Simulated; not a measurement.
# Simulated STM of Ir(311), part 3 of 3

What would an STM show on Ir(311) at several biases?

Plane-wave DFT, PBE, built-in PAW (the session's first sound run).

So far, work function, upper face (eV): step 2 (relaxing the slab) 5.30; step 3 (band densities for the images) 5.31.

**5. The same run with other settings: hamiltonian.xc = "rpbe"**

This step: plane-wave DFT, PBE, built-in PAW; Tersoff-Hamann images, but for the change named below.

Another changed input: it repeats the earlier run that gave the images with hamiltonian.xc from pbe to rpbe; its output block differs too.

File input.yaml:

```yaml
crystal:
  lattice:
    - [2.71529004, 0.0, 0.0]
    - [-1.35764502, 4.50279913, 0.0]
    - [0.0, 0.0, 25.1046249423]
  atoms:
    - { symbol: Ir, position: [0.81818182, 0.63636364, 0.3385830308] }
    - { symbol: Ir, position: [0.09090909, 0.18181818, 0.3847021649] }
    - { symbol: Ir, position: [0.3647543904, 0.7294968609, 0.4292839369] }
    - { symbol: Ir, position: [0.6375811199, 0.2738886289, 0.4774014923] }
    - { symbol: Ir, position: [0.9095508401, 0.8183725562, 0.5226579138] }
    - { symbol: Ir, position: [0.1793406143, 0.3578424604, 0.5682481947] }
    - { symbol: Ir, position: [0.458734313, 0.9154394456, 0.6203152035] }
    - { symbol: Ir, position: [0.7327592188, 0.4643256758, 0.6566446197] }
kpoints:
  mp_grid: { grid: [22, 14, 1] }
hamiltonian:
  xc: rpbe
scf:
  occupations: { method: fermi_dirac, width: 0.05 }
  convergence: { dr2_threshold: 1.0e-09 }
  n_extra_bands: 18
efield:
  axis: 3
  dipole_correction: true
  ramp_position: 0.97
  ramp_width: 0.06
output:
  band_densities: [{ e_range: [-0.7, 0] }, { e_range: [0, 0.7] }]
  write_potential: true
  write_density: true
  volumetric_format: npy
```

The run is started by

```sh
$ dft run input.yaml --threads 4 --pin off --max-ram 6144MiB --backend cpu --events-out ev --progress --plain --runs-dir out
```

Numbers of over 12 decimals in the logs are rounded to 6 here.

What it wrote:

```text
[...]
Crystal: 8 atoms, lattice volume = 306.939 Å³
Basis set: ecut = 420 eV, 6049 PW (Γ)
Bands: 86, of which v1, the nominal top of the filled ones, is band 68 counted from 1 (67 counted from 0)
Symmetry: 1 space group operations
[...]
k-points: 156 of 308 (time reversal used)
[...]
SCF iter   1: F=—  HF=-95585.974722 eV  |F-HF|=—  |Δ(HF+E_count)|=         —  Δρ=9.52e-3  dr2=2.57e0  ethr=1.77e-3  p=-0.020 e·Å  D=-1.17e-2 V/Å  ΔV_dip=0.29 eV  dr2_dipole=4.48e-1  V_vac-E_F(+/−)=5.08/4.79 eV  ⟨swp⟩=7.6  Hψ=56462  notcnv=0  defer=508
[...]
SCF iter  11: F=-95585.937014 eV  HF=-95585.937014 eV  |F-HF|=5.38e-10  |Δ(HF+E_count)|=   2.07e-9  Δρ=2.95e-7  dr2=5.67e-10  ethr=1.00e-12  p=-0.010 e·Å  D=-5.92e-3 V/Å  ΔV_dip=0.15 eV  dr2_dipole=1.12e-11  V_vac-E_F(+/−)=5.16/5.01 eV  ⟨swp⟩=15.9  Hψ=47545  notcnv=0
SCF 1 converged in 11 iterations: F = -95585.937014 eV  dr2 = 5.67e-10
[...]
SCF converged after 11 iterations
Free energy (F): -95585.937014 eV
[...]
Internal energy: -95585.858658 eV  (E = F + TS)
E sigma→0 (E₀):  -95585.897836 eV
Entropy (-TS):   -0.078356 eV (-9.794 meV/atom)
Fermi energy:    6.281621 eV
Dipole field:    D = -0.005921 V/Å  (p = -0.010043 e·Å, saw-weighted, corrected)
Work function:   Φ+ = 5.1551 eV   Φ− = 5.0065 eV
[...]
--- Band table (eV; the first three rows and the last of 156) ---
  k-point 0: bands = [... 64 lower, 5.1101, 5.3104, 5.4203, 5.8540, 6.0373, 6.3263, 6.5517, 6.6233, ... 14 higher]
  k-point 1: bands = [... 64 lower, 5.1405, 5.2617, 5.4658, 5.8990, 5.9813, 6.3352, 6.4477, 6.6524, ... 14 higher]
  k-point 2: bands = [... 64 lower, 5.1554, 5.3367, 5.5305, 5.8615, 5.9854, 6.3395, 6.3665, 6.6307, ... 14 higher]
  k-point 155: bands = [... 64 lower, 6.5863, 6.7904, 6.9331, 7.0273, 7.2125, 7.3198, 7.5877, 7.7030, ... 14 higher]
--- Band densities, each state counted as filled ---
  window                                       electrons  max residual (eV)  cut levels
  e_range: [-0.7, 0]                            7.448052             6.0e-6           0
  e_range: [0, 0.7]                             7.019481             3.7e-4           0
```

Wall time 2.3 min (4 threads of Arm Neoverse V2, shared host); peak memory 3.8 GiB; 9.2 min of CPU time.

This step gave:

- energy at zero smearing: -95585.8978 eV
- work function, upper face: 5.155 eV
- work function, lower face: 5.006 eV
- dipole along the normal: -0.01004 e·Å
- decay constant at -0.7 V: 1.273 Å⁻¹
- decay constant at +0.7 V: 1.190 Å⁻¹
- step between the vacuum levels: 0.1486 eV

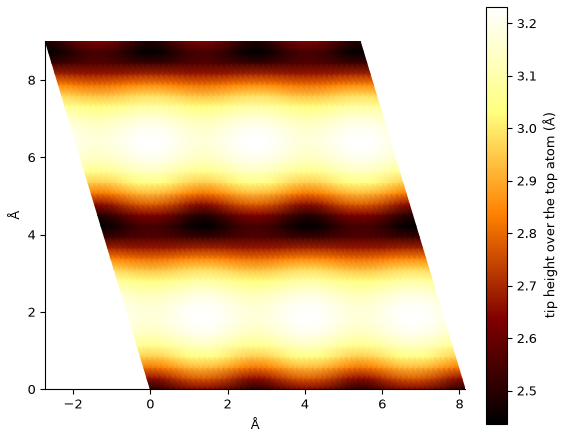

Tip height over the top atom over a1 and a2. Constant current at the density 2.640e-04 e/Å^3, sample bias -0.7 V. The cell is repeated, with its origin at the lower left corner.

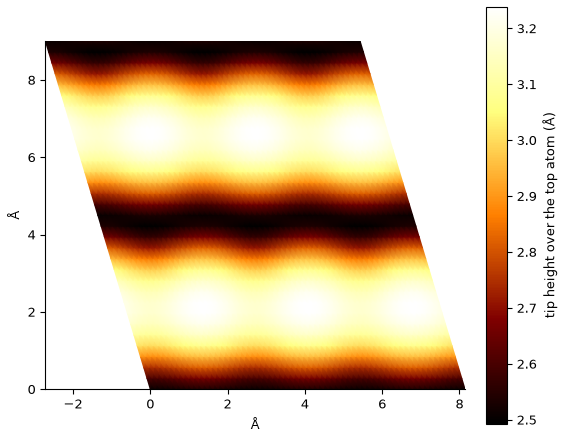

Tip height over the top atom over a1 and a2. Constant current at the density 2.919e-04 e/Å^3, sample bias +0.7 V. The cell is repeated, with its origin at the lower left corner.

| quantity | this run | earlier run | difference |
| --- | --- | --- | --- |
| work function, upper face (eV) | 5.155 | 5.310 | -0.15 |
| work function, lower face (eV) | 5.006 | 5.164 | -0.16 |
| dipole along the normal (e·Å) | -0.01004 | -0.009846 | -2.0e-4 |
| decay constant at -0.7 V (Å⁻¹) | 1.273 | 1.296 | -0.024 |
| corrugation at -0.7 V, setpoint from 3 Å (Å) | 0.7980 | 0.7753 | 0.023 |
| decay constant at +0.7 V (Å⁻¹) | 1.190 | 1.216 | -0.027 |
| corrugation at +0.7 V, setpoint from 3 Å (Å) | 0.7495 | 0.7286 | 0.021 |

What moves beyond 0.01 in its unit (for the dipole 0.5 % and 5e-5 e·Å, for corrugations under 0.1 Å a tenth of their size): work function, lower face (-0.158 eV), work function, upper face (-0.155 eV), dipole along the normal (-0.000197 e·Å), decay constant at +0.7 V (-0.0266 Å⁻¹) and decay constant at -0.7 V (-0.024 Å⁻¹), among others.

**6. Results**

| Property | Result |
| --- | --- |
| work function | 5.31 eV |
| filled states, sample bias -0.2 V, setpoint the mean density at 3 Å | corrugation 0.76 Å, highest over Ir |
| filled states, sample bias -0.2 V, setpoint the mean density at 4.5 Å | corrugation 0.38 Å, highest over Ir |
| filled states, sample bias -0.7 V, setpoint the mean density at 3 Å | corrugation 0.78 Å, highest over Ir |
| filled states, sample bias -0.7 V, setpoint the mean density at 4.5 Å | corrugation 0.36 Å, highest over Ir |
| filled states, sample bias -1.5 V, setpoint the mean density at 3 Å | corrugation 0.59 Å, highest over Ir |
| filled states, sample bias -1.5 V, setpoint the mean density at 4.5 Å | corrugation 0.29 Å, highest over Ir |
| empty states, sample bias +0.2 V, setpoint the mean density at 3 Å | corrugation 0.63 Å, highest over Ir |
| empty states, sample bias +0.2 V, setpoint the mean density at 4.5 Å | corrugation 0.28 Å, highest over Ir |
| empty states, sample bias +0.7 V, setpoint the mean density at 3 Å | corrugation 0.73 Å, highest over Ir |
| empty states, sample bias +0.7 V, setpoint the mean density at 4.5 Å | corrugation 0.35 Å, highest over Ir |
| empty states, sample bias +1.5 V, setpoint the mean density at 3 Å | corrugation 0.69 Å, highest over Ir |
| empty states, sample bias +1.5 V, setpoint the mean density at 4.5 Å | corrugation 0.32 Å, highest over Ir |

What this shows: The bright spots lie over Ir in the filled states and over Ir in the empty states, with corrugations from 0.28 to 0.78 Å. Between 3 and 5 Å the density falls as exp(−2κz) with κ from 1.17 to 1.31 Å⁻¹, so the current drops by a factor of 10 to 14 per ångström. On this stepped face the corrugation is mostly the profile of the step. The Tersoff-Hamann model takes an s-wave tip and leaves out forces between tip and sample. The in-plane cell was held at the value typed in, not relaxed. Spin-orbit coupling is left out, which matters for the bands of elements this heavy.

[Logs are printed without paths, hosts, clocks, repeated set-up lines and the standing remarks that a program may print on its own settings, such as how far it seeks lower states.]

[Hosts, paths, dates, database ids (printed as entryN), source tags and the programs' standing remarks are cut or masked in the printed files.]
